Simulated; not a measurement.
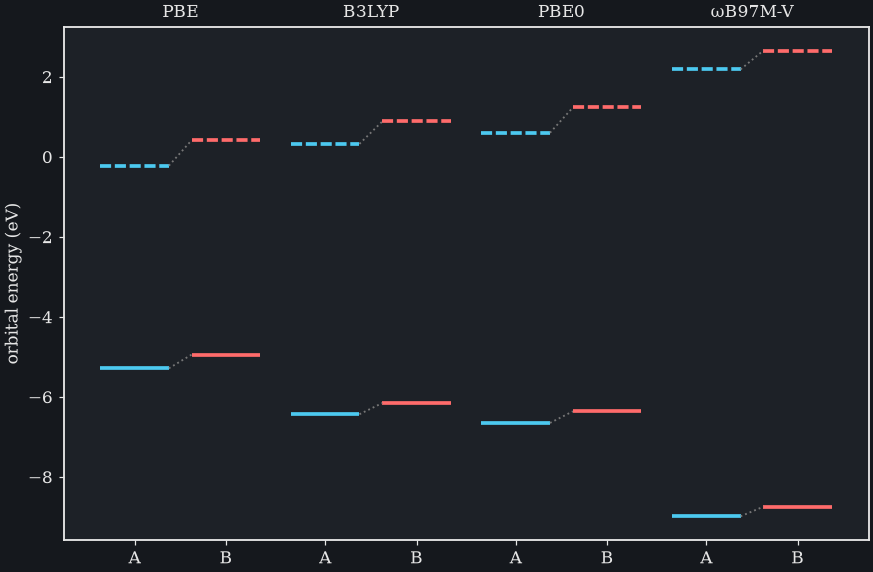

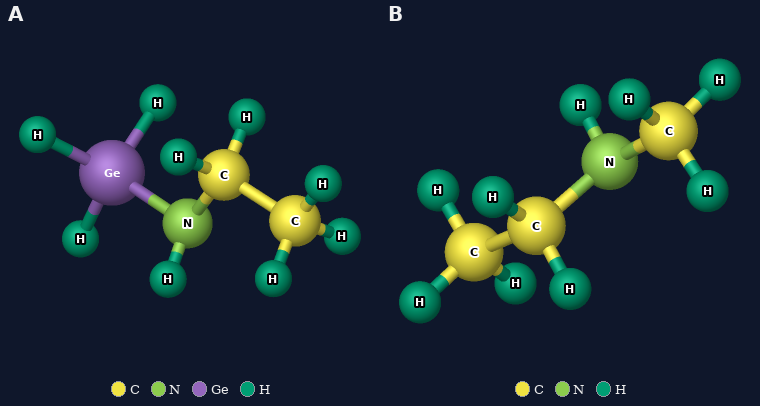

One change: A, C₂H₉GeN (SMILES CC[NH][GeH3]), becomes B, C₃H₉N (SMILES CCNC). GeH₃ on N is replaced by CH₃. HOMO (solid) and LUMO (dashed) computed in def2-TZVPP at PBE0-D4/def2-TZVP geometries, both minima by their frequencies, gas phase. Empty levels above zero depend strongly on the basis.

**What does the change do to HOMO and LUMO?**

PBE: the HOMO rises by 0.34 eV, the LUMO rises by 0.64 eV, and the separation goes from 5.06 to 5.36 eV. B3LYP: the HOMO rises by 0.28 eV, the LUMO rises by 0.56 eV, and the separation goes from 6.76 to 7.04 eV. PBE0: the HOMO rises by 0.29 eV, the LUMO rises by 0.63 eV, and the separation goes from 7.25 to 7.59 eV. ωB97M-V: the HOMO rises by 0.24 eV, the LUMO rises by 0.47 eV, and the separation goes from 11.17 to 11.40 eV.

**Do the functionals agree on the effect?**

They agree on the direction for both levels; the HOMO shift lies between 0.24 and 0.34 eV and the LUMO shift between 0.47 and 0.64 eV, while the separations themselves differ by up to 6.1 eV between functionals.

Note: one conformer of each flexible molecule.
